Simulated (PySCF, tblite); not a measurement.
**C5H13FGe: geometry, infrared bands and NMR shifts**

Wanted: the infrared bands and NMR shifts of C5H13FGe (`CC[CH2][Ge@@H]([CH3])[CH2]F`), by calculation.

The runs use tblite 0.8.0 and PySCF 2.14.0, with density-fitted response routines of our own; the level of theory stands in each step. All values are computed, except where a source is named. Atoms are numbered from 0 throughout.

**1. The molecule as given**

20 atoms, charge 0, multiplicity 1; geometry from: force field or distance geometry start.

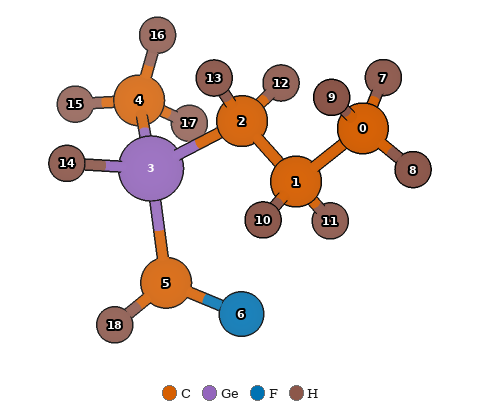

The starting geometry (carbon orange, germanium purple, fluorine blue, hydrogen brown), atoms numbered.

**2. Relaxing the molecule with GFN2-xTB**

What the job is given:

```
{"job": {"kind": "relax", "xc": "GFN2-xTB", "basis": "xTB"}, "charge": 0, "multiplicity": 1}
C      2.899900    -0.246600    -0.658300
C      1.464500    -0.746100    -0.394700
C      0.732900     0.414500     0.166500
Ge    -1.124400     0.114600     0.607000
C     -2.068500     1.758000     0.190200
C     -1.978000    -1.320500    -0.349000
F     -1.132200    -1.918100    -1.236100
H      2.854200     0.776900    -1.074100
H      3.442300    -0.987600    -1.272700
H      3.417300    -0.164300     0.338600
H      1.525800    -1.630400     0.282300
H      1.040600    -1.008400    -1.386900
H      0.794000     1.259400    -0.541300
H      1.241600     0.730000     1.096700
H     -1.283200    -0.171500     2.148300
H     -3.009200     1.861800     0.769200
H     -1.342800     2.593900     0.374300
H     -2.229100     1.724500    -0.922200
H     -2.398000    -2.102900     0.343900
H     -2.852900    -0.926700    -0.894400
```

Launch:

```console
$ OMP_NUM_THREADS=1 python probes_run.py task.json out
```

This one command runs all jobs of the session in turn.

The log of the run:

```text
step      E/eV     max force
  0    -651.68412    1.883
  1    -651.91229    1.039
  2    -652.00494    0.539
  3    -652.03869    0.418
  4    -652.07853    0.383
  5    -652.09919    0.302
  6    -652.11550    0.352
  7    -652.12681    0.265
  8    -652.13624    0.246
  9    -652.14345    0.186
 10    -652.14874    0.204
 11    -652.15267    0.168
 12    -652.15645    0.179
 13    -652.16037    0.192
 14    -652.16400    0.130
 15    -652.16708    0.113
 16    -652.16991    0.125
 17    -652.17269    0.124
 18    -652.17506    0.116
 19    -652.17682    0.089
 20    -652.17830    0.104
 21    -652.17985    0.100
 22    -652.18146    0.100
 23    -652.18294    0.099
 24    -652.18426    0.089
 25    -652.18561    0.112
 26    -652.18720    0.107
 27    -652.18900    0.133
 28    -652.19076    0.112
 29    -652.19232    0.085
 30    -652.19367    0.078
 31    -652.19490    0.095
 32    -652.19602    0.113
 33    -652.19698    0.093
 34    -652.19776    0.066
 35    -652.19852    0.078
 36    -652.19938    0.105
 37    -652.20031    0.104
 38    -652.20118    0.070
 39    -652.20191    0.068
 40    -652.20269    0.100
 41    -652.20379    0.153
 42    -652.20533    0.180
 43    -652.20698    0.150
 44    -652.20827    0.093
 45    -652.20918    0.083
 46    -652.20996    0.106
 47    -652.21079    0.119
 48    -652.21160    0.105
 49    -652.21224    0.099
 50    -652.21286    0.118
 51    -652.21366    0.100
 52    -652.21550    0.104
 53    -652.21637    0.104
 54    -652.21750    0.074
 55    -652.21824    0.060
 56    -652.21922    0.067
 57    -652.22021    0.100
 58    -652.22132    0.102
 59    -652.22234    0.093
 60    -652.22325    0.100
 61    -652.22427    0.082
 62    -652.22558    0.115
 63    -652.22726    0.132
 64    -652.22899    0.098
 65    -652.23058    0.095
 66    -652.23207    0.135
 67    -652.23377    0.171
 68    -652.23664    0.183
 69    -652.24112    0.161
 70    -652.24688    0.167
 71    -652.25042    0.302
 72    -652.25613    0.192
 73    -652.26152    0.138
 74    -652.26458    0.106
 75    -652.26511    0.185
 76    -652.26773    0.101
 77    -652.26955    0.098
 78    -652.27246    0.108
 79    -652.27417    0.097
 80    -652.27604    0.155
 81    -652.27803    0.136
 82    -652.28015    0.131
 83    -652.28216    0.084
 84    -652.28368    0.123
 85    -652.28500    0.093
 86    -652.28607    0.102
 87    -652.28739    0.082
 88    -652.28867    0.099
 89    -652.29009    0.091
 90    -652.29139    0.097
 91    -652.29244    0.063
 92    -652.29310    0.084
 93    -652.29382    0.071
 94    -652.29458    0.055
 95    -652.29532    0.043
 96    -652.29571    0.043
 97    -652.29606    0.045
 98    -652.29640    0.042
 99    -652.29686    0.042
100    -652.29735    0.051
101    -652.29783    0.051
102    -652.29830    0.040
103    -652.29878    0.043
104    -652.29928    0.057
105    -652.29988    0.068
106    -652.30076    0.090
107    -652.30211    0.101
108    -652.30401    0.087
109    -652.30551    0.107
110    -652.30671    0.113
111    -652.30735    0.063
112    -652.30782    0.037
113    -652.30817    0.029
114    -652.30855    0.041
115    -652.30870    0.031
116    -652.30891    0.026
117    -652.30906    0.030
118    -652.30924    0.033
119    -652.30939    0.041
120    -652.30951    0.024
121    -652.30959    0.024
122    -652.30966    0.022
123    -652.30974    0.023
124    -652.30983    0.022
125    -652.30994    0.018
126    -652.31007    0.022
127    -652.31023    0.023
128    -652.31039    0.033
129    -652.31056    0.033
130    -652.31072    0.028
131    -652.31086    0.026
132    -652.31100    0.022
133    -652.31111    0.025
134    -652.31121    0.022
135    -652.31129    0.019
136    -652.31138    0.020
137    -652.31145    0.024
138    -652.31152    0.022
139    -652.31157    0.012
140    -652.31161    0.014
141    -652.31164    0.018
142    -652.31168    0.023
143    -652.31172    0.021
144    -652.31176    0.014
145    -652.31180    0.012
146    -652.31182    0.014
147    -652.31185    0.012
148    -652.31189    0.011
149    -652.31192    0.011
150    -652.31196    0.014
151    -652.31199    0.016
152    -652.31203    0.013
153    -652.31207    0.013
154    -652.31212    0.015
155    -652.31216    0.020
156    -652.31222    0.021
157    -652.31229    0.020
158    -652.31239    0.021
159    -652.31250    0.025
160    -652.31262    0.030
161    -652.31273    0.027
162    -652.31284    0.018
163    -652.31293    0.018
164    -652.31299    0.015
165    -652.31304    0.014
166    -652.31308    0.014
167    -652.31311    0.014
168    -652.31315    0.012
169    -652.31318    0.019
170    -652.31321    0.009
```

Relaxation path: (not every step is listed)

```tsv
step	energy from step 0 (eV)	largest force (eV/Å)
0	0.0000	1.8829
1	-0.2282	1.0387
2	-0.3208	0.5386
3	-0.3546	0.4182
4	-0.3944	0.3831
5	-0.4151	0.3024
6	-0.4314	0.3519
7	-0.4427	0.2647
8	-0.4521	0.2458
23	-0.4988	0.0991
38	-0.5171	0.0699
53	-0.5322	0.1036
68	-0.5525	0.1827
83	-0.5980	0.0838
98	-0.6123	0.0422
113	-0.6241	0.0292
128	-0.6263	0.0328
143	-0.6276	0.0210
158	-0.6283	0.0214
165	-0.6289	0.0144
166	-0.6290	0.0140
167	-0.6290	0.0144
168	-0.6290	0.0122
169	-0.6291	0.0188
170	-0.6291	0.0087
```

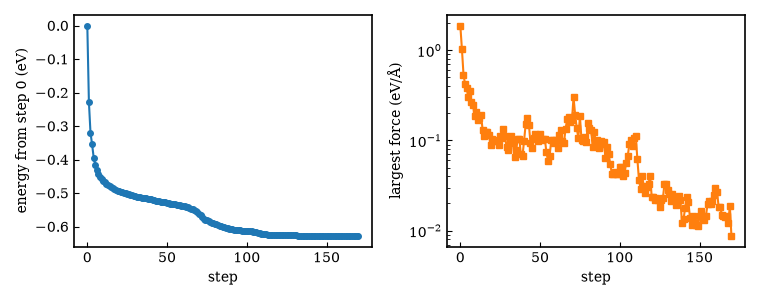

Energy and force, step by step.

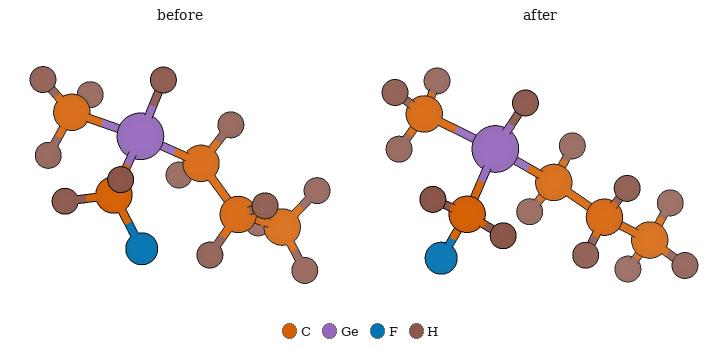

The geometry before (left) and after (right).

Close pairs (by a distance rule), those that changed most:

```tsv
bond	before (Å)	after (Å)	change (Å)
Ge3–C5	1.924	2.004	+0.080
C2–Ge3	1.932	1.989	+0.057
Ge3–H14	1.576	1.520	-0.056
C1–C2	1.482	1.525	+0.043
C0–H9	1.126	1.088	-0.038
C4–H17	1.124	1.087	-0.038
Ge3–C4	1.941	1.978	+0.037
C4–H16	1.122	1.086	-0.036
```

The next job starts from the end point, and lists it.

**3. Infrared spectrum with GFN2-xTB**

What the job is given:

```
{"job": {"kind": "ir", "xc": "GFN2-xTB", "basis": "xTB"}, "charge": 0, "multiplicity": 1}
C      3.019346    -0.492559    -0.531946
C      1.577654    -0.766464    -0.121535
C      0.753157     0.514720    -0.056526
Ge    -1.117591     0.209763     0.546061
C     -2.239747     1.830116     0.383265
C     -1.949659    -1.230248    -0.572165
F     -1.909911    -0.813763    -1.889510
H      3.050825    -0.007778    -1.505522
H      3.582997    -1.421192    -0.591224
H      3.505673     0.159054     0.191266
H      1.565307    -1.258262     0.855411
H      1.124297    -1.449660    -0.843375
H      0.724817     0.982834    -1.042549
H      1.232130     1.226617     0.618897
H     -1.137904    -0.311352     1.973780
H     -3.228620     1.662583     0.800836
H     -1.789343     2.675146     0.895548
H     -2.352795     2.087558    -0.666556
H     -1.416041    -2.181183    -0.526661
H     -2.999741    -1.405254    -0.330229
```

The log of the run:

```text
mode    cm-1     km/mol
  1      26.0      1.69
  2      48.7      1.85
  3      77.4      1.20
  4      93.3      0.16
  5     107.3      0.87
  6     128.5      1.48
  7     161.3      0.36
  8     223.0      2.75
  9     234.8      0.09
 10     264.1     22.05
 11     300.4      4.56
 12     531.2      2.99
 13     576.3     11.56
 14     586.0     93.50
 15     632.6      7.16
 16     648.4    112.65
 17     703.0     52.26
 18     733.7     60.01
 19     790.0    127.77
 20     810.8    113.36
 21     839.9      8.97
 22     944.0      1.11
 23    1000.5     52.77
 24    1007.5     28.50
 25    1077.5      8.44
 26    1111.0     17.57
 27    1184.5     19.46
 28    1219.4      4.69
 29    1221.3      1.20
 30    1238.7      5.85
 31    1279.2      0.29
 32    1320.5      4.58
 33    1343.3      3.80
 34    1415.0      1.06
 35    1432.2      1.41
 36    1455.4      0.70
 37    1457.1      0.56
 38    1459.6      0.18
 39    1488.0      0.04
 40    1502.9      3.41
 41    1505.1      1.47
 42    1881.2    483.03
 43    2943.4      8.47
 44    2950.8     48.34
 45    2952.1     66.66
 46    2957.4      8.99
 47    2962.8     40.55
 48    2970.7     37.91
 49    3019.3     13.26
 50    3021.4     20.84
 51    3026.0     21.33
 52    3027.9     59.01
 53    3029.9     51.80
 54    3034.5     32.62
```

Which atoms move in the most intense modes:

```tsv
cm⁻¹	km/mol	atoms
586	93.5	H14 56 %, H17 11 %
648	112.7	H14 63 %, C5 13 %
734	60.0	H13 20 %, H12 19 %, H14 14 %, H10 13 %
790	127.8	H16 35 %, H15 28 %, C4 15 %
811	113.4	H17 37 %, H14 18 %, H15 17 %, C4 16 %
1881	483.0	H14 99 %
2952	66.7	H10 36 %, H13 28 %, H19 12 %, H12 11 %
3028	59.0	H9 70 %, H7 13 %
```

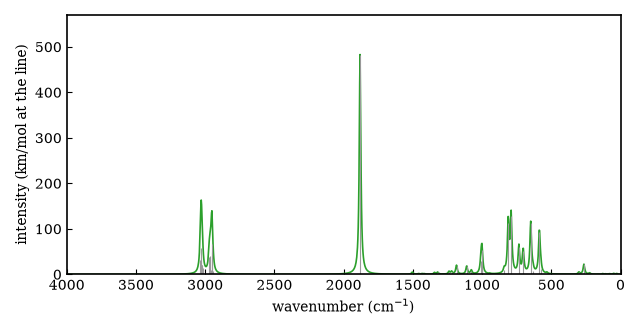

The infrared spectrum from these modes, unscaled. Lines are broadened to a width of 14 cm⁻¹ (Lorentzian).

**4. NMR shieldings: PBE0/pcSseg-1**

Settings changed since step 3:

```diff
@@ -1,2 +1,2 @@
-{"job": {"kind": "ir", "xc": "GFN2-xTB", "basis": "xTB"}, "charge": 0, "multiplicity": 1}
+{"job": {"kind": "nmr", "xc": "PBE0", "basis": "pcSseg-1"}, "charge": 0, "multiplicity": 1}
 C      3.019346    -0.492559    -0.531946
```

Level: GIAO PBE0/pcSseg-1 NMR shielding, non-relativistic, gas phase.

The log of the run:

```text
coarse grid: 70752 points
cycle   1  E = -2374.2300980450  dE = -3.540e-01  |g| = 1.020e+00  |ddm| = 3.814e+00
cycle   2  E = -2374.1597223969  dE =  7.038e-02  |g| = 1.166e+00  |ddm| = 1.247e+00
cycle   3  E = -2374.3419078614  dE = -1.822e-01  |g| = 1.291e-01  |ddm| = 8.014e-01
cycle   4  E = -2374.3443343851  dE = -2.427e-03  |g| = 5.545e-02  |ddm| = 1.021e-01
cycle   5  E = -2374.3447765380  dE = -4.422e-04  |g| = 6.897e-03  |ddm| = 3.181e-02
cycle   6  E = -2374.3447866605  dE = -1.012e-05  |g| = 1.279e-03  |ddm| = 8.537e-03
cycle   7  E = -2374.3447870670  dE = -4.066e-07  |g| = 4.157e-04  |ddm| = 1.639e-03
final grid: 150520 points
cycle   8  E = -2374.3447301044  dE = -5.200e-08  |g| = 5.019e-04  |ddm| = 2.098e-03
cycle   9  E = -2374.3447300669  dE =  3.745e-08  |g| = 6.378e-04  |ddm| = 8.986e-04
cycle  10  E = -2374.3447301630  dE = -9.607e-08  |g| = 3.676e-05  |ddm| = 5.053e-04
cycle  11  E = -2374.3447301633  dE = -3.311e-10  |g| = 7.527e-06  |ddm| = 3.841e-05
converged SCF energy = -2374.3447301633

GIAO shielding tensors (ppm)
atom      isotropic    diamagn.    paramagn.     s11        s22        s33       span
  0 C      166.119     244.956     -78.838    151.637    158.593    188.126     36.488
  1 C      163.825     248.265     -84.440    155.419    162.591    173.467     18.048
  2 C      167.959     253.689     -85.730    148.854    161.544    193.480     44.626
  3 Ge    1405.441    2756.324   -1350.883   1310.518   1393.307   1512.498    201.980
  4 C      192.701     250.514     -57.813    184.959    192.675    200.469     15.510
  5 C      106.075     246.888    -140.813     52.656     84.753    180.817    128.161
  6 F      470.739     475.725      -4.986    409.805    488.853    513.560    103.755
  7 H       30.682      29.026       1.656     26.510     29.122     36.415      9.904
  8 H       30.299      27.323       2.976     25.364     27.373     38.161     12.797
  9 H       30.710      28.808       1.902     26.556     28.874     36.700     10.144
 10 H       30.271      32.529      -2.259     24.282     31.201     35.329     11.047
 11 H       30.060      33.169      -3.109     23.438     31.922     34.820     11.382
 12 H       30.614      34.288      -3.674     25.645     30.940     35.257      9.612
 13 H       30.909      33.927      -3.018     25.279     30.987     36.460     11.181
 14 H       27.521      30.778      -3.257     21.137     22.611     38.815     17.677
 15 H       31.412      28.689       2.723     25.987     27.733     40.515     14.529
 16 H       31.467      30.208       1.259     25.769     28.889     39.743     13.974
 17 H       31.091      30.528       0.563     25.790     29.054     38.429     12.640
 18 H       26.470      30.830      -4.361     22.374     26.586     30.449      8.075
 19 H       26.680      29.126      -2.446     21.691     26.884     31.465      9.774
```

Run time: 72 s. Hardware: 1 thread of Arm Neoverse N1, shared host; peak memory 0.87 GiB.

Shifts follow as δ = σ(reference) − σ, with reference shieldings (ppm) from runs at the same level and on the same kind of geometry: ¹H TMS 31.72, ¹³C TMS 186.9, ¹⁹F CFCl3 170.9, ⁷³Ge GeMe4 1331. The references are single molecules in the gas phase, so shifts against H2O, NH3, PH3, H3PO4 or CFCl3 are not on the usual liquid scales and can be off by tens of ppm. Atoms listed in one row are averaged.

```tsv
atoms	environment	σ (ppm)	δ (ppm)
C5	sp3 CH2 bonded to F and Ge	106.1	80.8
C1	sp3 CH2	163.8	23.1
C0	methyl carbon	166.1	20.8
C2	sp3 CH2 bonded to Ge	168.0	19.0
C4	methyl carbon bonded to Ge	192.7	-5.8
H18	hydrogen on an sp3 CH2 bonded to F and Ge	26.47	5.25
H19	hydrogen on an sp3 CH2 bonded to F and Ge	26.68	5.04
H14	hydrogen on a germanium bonded to 3 C	27.52	4.20
H11	hydrogen on an sp3 CH2	30.06	1.66
H10	hydrogen on an sp3 CH2	30.27	1.45
H7, H8, H9	hydrogen on a methyl carbon	30.56	1.15
H12	hydrogen on an sp3 CH2 bonded to Ge	30.61	1.10
H13	hydrogen on an sp3 CH2 bonded to Ge	30.91	0.81
H15, H16, H17	hydrogen on a methyl carbon bonded to Ge	31.32	0.39
Ge3	germanium bonded to 3 C, H	1405	-74
F6	fluorine on an sp3 carbon	470.7	-299.8
```

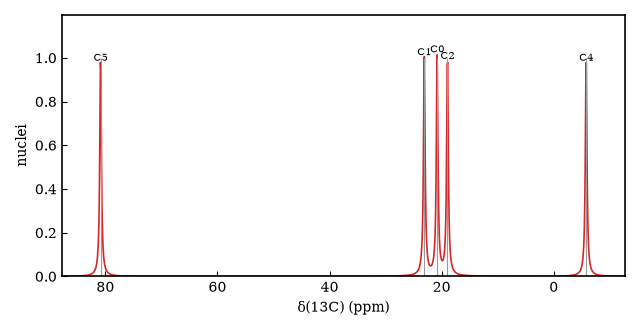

¹³C lines at the computed shifts, without couplings. Lines are broadened to a width of 0.35 ppm (Lorentzian).

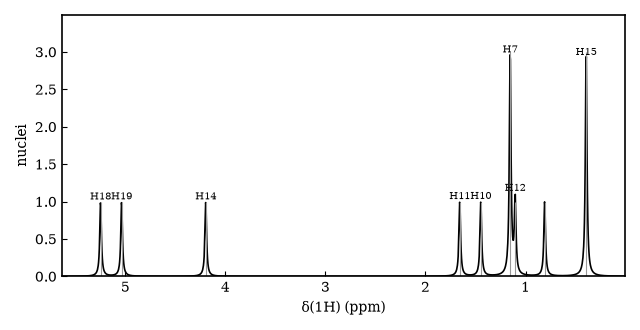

¹H lines at the computed shifts, without couplings. Lines are broadened to a width of 0.02 ppm (Lorentzian).

Charges from the same density, by scheme (e):

```tsv
atoms	Mulliken	IAO	Hirshfeld	ESP fit
C0	-0.25	-0.41	-0.12	-0.41
C1	-0.29	-0.24	-0.07	0.22
C2	-0.51	-0.49	-0.15	-0.28
Ge3	0.54	0.77	0.37	0.51
C4	-0.54	-0.68	-0.21	-0.56
C5	-0.09	-0.21	-0.07	-0.13
F6	-0.35	-0.33	-0.13	-0.21
```

ESP fit charges:

C0 -0.41; C1 0.22; C2 -0.28; Ge3 0.51; C4 -0.56; C5 -0.13; F6 -0.21; H7 0.10; H8 0.09; H9 0.10; H10 -0.03; H11 0.01; H12 0.07; H13 0.07; H14 -0.15; H15 0.14; H16 0.13; H17 0.14; H18 0.06; H19 0.11

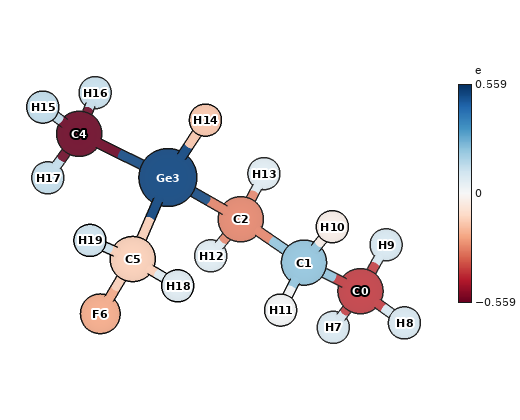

ESP fit charges, as colours on the atoms.

Mayer bond orders: C0–C1 1.06, C1–C2 1.01, C2–Ge3 0.96, Ge3–C4 1.03, Ge3–C5 0.91, C5–F6 0.83.

**5. Summary of results**

| quantity | value |
| --- | --- |
| strongest single infrared mode (GFN2-xTB) | 1881 cm⁻¹, 483 km/mol |
| zero-point energy (GFN2-xTB) | 102.9 kcal/mol |
| ¹³C shifts against TMS (PBE0/pcSseg-1) | 80.8, 23.1, 20.8, 19.0, -5.8 ppm |
| ¹H shifts against TMS (PBE0/pcSseg-1, means over atoms taken as alike) | 5.25, 5.04, 4.20, 1.66, 1.45, 1.15, 1.10, 0.81, 0.39 ppm |
| ⁷³Ge shifts against GeMe4 (PBE0/pcSseg-1) | -74 ppm |
| ¹⁹F shifts against CFCl3 (PBE0/pcSseg-1) | -299.8 ppm |

Relaxing lowered the energy by 0.629 eV in 170 steps; the close pair that moved most is Ge3–C5, from 1.924 to 2.004 Å. All 54 modes are real, so the xTB geometry is a minimum. The strongest single mode, at 1881 cm⁻¹, moves mainly H14. GFN2-xTB is a fitted tight-binding method: band positions and strengths are rough. Its intensities can rank the bands wrongly. The most deshielded carbon is C5 (sp3 CH2 bonded to F and Ge), at 80.8 ppm: deshielded by the electronegative neighbour. At PBE0/pcSseg-1: The largest span, 202 ppm, is at Ge3, where the paramagnetic term is -1351 ppm. Spin-orbit coupling is left out, which matters for shieldings and couplings at and beside the heavy atoms.
